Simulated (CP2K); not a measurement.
# CH4AlFS (SMILES [F][AlH][CH2]S) at MNDO

What is the energy change on altering one bond length of CH4AlFS at MNDO? 

The calculation is run with CP2K 2026.2.

### 1 The molecule

CH4AlFS has 8 atoms, charge 0, and is taken as a singlet. SMILES: `[F][AlH][CH2]S`. The shape comes from GFN2-xTB, which is rough for such elements, and wasn't checked as a minimum.

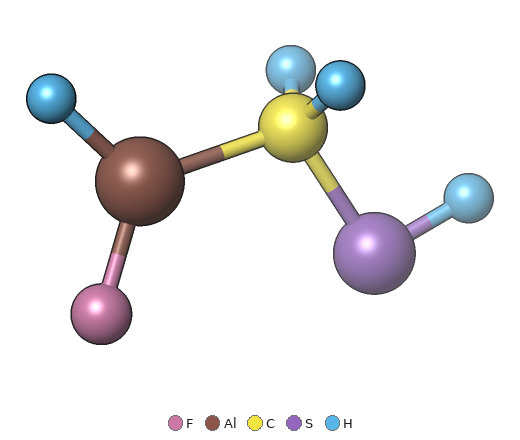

Viewed from a chosen angle; fluorine pink, aluminium brown, carbon yellow, sulfur purple, hydrogen blue.

### 2 Energy and forces at MNDO

Input file qs.inp:

```
&force_eval
    method QUICKSTEP
    &dft
        &qs
            method MNDO
            eps_default 1.0E-10
            &se
                &coulomb
                    cutoff [angstrom] 50
                    rc_range [angstrom] 0
                &end coulomb
                &exchange
                    cutoff [angstrom] 50
                    rc_range [angstrom] 0
                &end exchange
            &end se
        &end qs
        &poisson
            periodic NONE
            poisson_solver ANALYTIC
        &end poisson
        &scf
            scf_guess ATOMIC
            eps_scf 1.0E-07
            max_scf 80
            added_mos 4
            &diagonalization
                algorithm STANDARD
            &end diagonalization
            &mixing
                method DIRECT_P_MIXING
                alpha 0.4
            &end mixing
        &end scf
        &print
            &moments
                periodic F
                reference COM
                max_moment 1
            &end moments
            &mo ON
                energies T
                occupation_numbers T
                ndigits 6
                &each
                    qs_scf 0
                &end each
                add_last NUMERIC
            &end mo
            &hirshfeld OFF
            &end hirshfeld
        &end print
    &end dft
    &subsys
        &cell
            abc 19.6 20.8 18.7
            periodic NONE
        &end cell
        &coord
            F      8.012160    11.037195     8.018090
            Al     9.511300    11.421795     8.568820
            C     10.637490    10.191605     9.690360
            S      9.667680     8.636395     9.937500
            H     10.016270    12.796005     8.175100
            H     10.873470    10.593185    10.681910
            H     11.587840     9.915295     9.221090
            H     10.588030     8.003995    10.675370
        &end coord
    &end subsys
    &print
        &forces ON
        &end forces
    &end print
&end force_eval

&global
    project qs
    run_type ENERGY_FORCE
    print_level MEDIUM
&end global
```

Started as:

```sh
OMP_NUM_THREADS=1 cp2k.psmp qs.inp > qs.out
```

Standard output, shortened:

```text
CP2K| version string:                                       CP2K version 2026.2
[...]
 GLOBAL| Method name                                                        CP2K
[...]
 GLOBAL| Run type                                                   ENERGY_FORCE
[...]
  *** SCF run converged in    20 steps ***
[...]
 SE_DIPOLE| Moment [Debye]         -2.29532869      -0.88724072      -0.70346319
 SE_DIPOLE| Derivative [a.u.]       0.00000000       0.00000000       0.00000000
[... 12 lines left out ...]
[...]
```

Run time: 0.42 s. Hardware: 1 thread of Arm Neoverse N1, shared host; peak memory 0.14 GiB.

### 3 The distorted shape, same level

Input file calc.inp:

```
&GLOBAL
  PROJECT_NAME calc
  RUN_TYPE ENERGY_FORCE
  PRINT_LEVEL MEDIUM
&END GLOBAL

&FORCE_EVAL
  METHOD QS
  &DFT
    CHARGE 0
    MULTIPLICITY 1
    # Quickstep
    &QS
      METHOD MNDO
      EPS_DEFAULT 1.0E-10
      &SE
        &COULOMB
          CUTOFF [angstrom] 50
          RC_RANGE [angstrom] 0
        &END COULOMB
        &EXCHANGE
          CUTOFF [angstrom] 50
          RC_RANGE [angstrom] 0
        &END EXCHANGE
      &END SE
    &END QS
    # isolated system
    &POISSON
      PERIODIC NONE
      POISSON_SOLVER ANALYTIC
    &END POISSON
    &SCF
      SCF_GUESS ATOMIC
      EPS_SCF 1.0E-07
      MAX_SCF 80
      ADDED_MOS 4
      &DIAGONALIZATION
        ALGORITHM STANDARD
      &END DIAGONALIZATION
      &MIXING
        METHOD DIRECT_P_MIXING
        ALPHA 0.4
      &END MIXING
    &END SCF
    &PRINT
      &MOMENTS
        PERIODIC F
        REFERENCE COM
        MAX_MOMENT 1
      &END MOMENTS
      &MO ON
        ENERGIES T
        OCCUPATION_NUMBERS T
        NDIGITS 6
        &EACH
          QS_SCF 0
        &END EACH
        ADD_LAST NUMERIC
      &END MO
      &HIRSHFELD OFF
      &END HIRSHFELD
    &END PRINT
  &END DFT
  &SUBSYS
    # vacuum box
    &CELL
      ABC [angstrom] 19.6 22.3 18.9
      PERIODIC NONE
    &END CELL
    &COORD
      F      8.012160    12.564798     7.997790
      Al     9.511300    12.949398     8.548520
      C     10.637490    11.719208     9.670060
      S      8.697872     8.608792    10.164339
      H     10.016270    14.323608     8.154800
      H     10.873470    12.120788    10.661610
      H     11.587840    11.442898     9.200790
      H      9.618222     7.976392    10.902210
    &END COORD
  &END SUBSYS
  &PRINT
    &FORCES ON
    &END FORCES
  &END PRINT
&END FORCE_EVAL
```

Started as:

```sh
OMP_NUM_THREADS=1 cp2k.psmp calc.inp > calc.out
```

Standard output, shortened:

```text
CP2K| version string:                                       CP2K version 2026.2
[...]
 GLOBAL| Method name                                                        CP2K
[...]
 GLOBAL| Run type                                                   ENERGY_FORCE
[...]
  *** SCF run converged in    22 steps ***
[...]
 SE_DIPOLE| Moment [Debye]         -4.22818058      -4.64785846       0.09557034
 SE_DIPOLE| Derivative [a.u.]       0.00000000       0.00000000       0.00000000
[... 12 lines left out ...]
[...]
```

It took 0.42 s on 1 thread of Arm Neoverse N1, shared host; peak memory 0.14 GiB.

### 4 Outcome

At MNDO:

```
                                                         quantity           value
                                        first shape: total energy    -34.63880 Eh
                                       first shape: dipole moment          2.56 D
                                         first shape: HOMO energy        -9.63 eV
                                         first shape: LUMO energy         0.09 eV
                                       first shape: HOMO–LUMO gap         9.72 eV
                                   first shape: heat of formation  -84.6 kcal/mol
                            first shape: largest force on an atom      3.909 eV/Å
                                    distorted shape: total energy    -34.42130 Eh
                                   distorted shape: dipole moment          6.28 D
                                     distorted shape: HOMO energy        -7.25 eV
                                     distorted shape: LUMO energy        -3.06 eV
                                   distorted shape: HOMO–LUMO gap         4.19 eV
                               distorted shape: heat of formation   51.8 kcal/mol
                        distorted shape: largest force on an atom      3.792 eV/Å
energy change with the C3–S4 bond stretched from 1.849 to 3.699 Å        5.918 eV
```

One bond (distorted shape) is far stretched, which a spin-restricted single reference describes badly. With the C3–S4 bond stretched from 1.849 to 3.699 Å the energy rises by 5.92 eV (136 kcal/mol). The first shape isn't relaxed at this level, so the change isn't measured from a minimum. A restricted reference can't describe the breaking bond well at this length. The largest force (first shape) is 3.91 eV/Å: the shape isn't a stationary point for this species at this level. Mulliken charges (first shape) run from -0.43 on F1 to +0.94 on Al2. Mulliken charges (distorted shape) run from -0.42 on F1 to +0.95 on Al2.
